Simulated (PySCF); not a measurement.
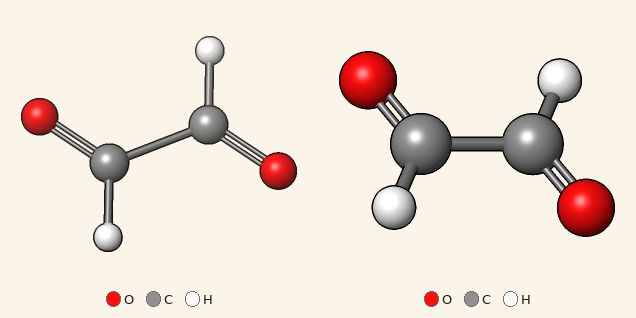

Both panels show the same species.

Computed geometry: PBE0-D3(BJ)/def2-SVP optimisation. No frequency run is at hand to confirm it as a minimum.

Which formula does it have?

C2H2O2, 6 atoms: 2 carbon, 2 hydrogen and 2 oxygen.

Give the symmetry (Schoenflies symbol).

C2h.

Write the SMILES.

O=CC=O

Time and hardware: the PBE0-D3(BJ)/def2-SVP geometry optimisation behind this (6 atoms in its input) took 6.5 s of wall time on one thread (processor not recorded).
